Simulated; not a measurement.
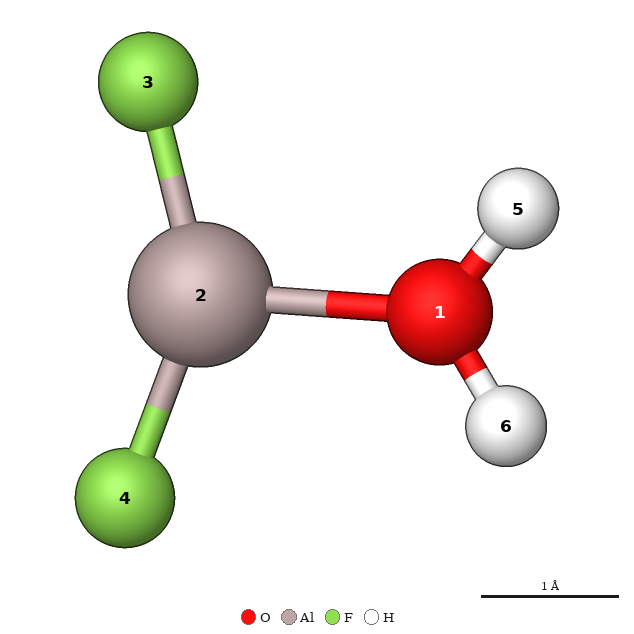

Orthographic view with a scale bar. State: charge +1, singlet. Computed geometry: PBE0-D4/def2-TZVP optimisation. No frequency run is at hand to confirm it as a minimum.

Reconstruct the coordinates (Å) as seen: x to the right, y up, z towards the viewer, origin at the mean of the atomic positions.

```xyz
6
AlF2H2O
O    0.85  -0.06   0.24
Al  -0.90   0.07  -0.25
F   -1.28   1.62  -0.28
F   -1.45  -1.42  -0.47
H    1.43   0.70   0.43
H    1.34  -0.90   0.33
```

Cost: the PBE0-D4/def2-TZVP run behind this (6 atoms in its input) took 17 s of wall time on 2 threads of Arm Neoverse V1. The host was shared with other jobs. The program was a development build.
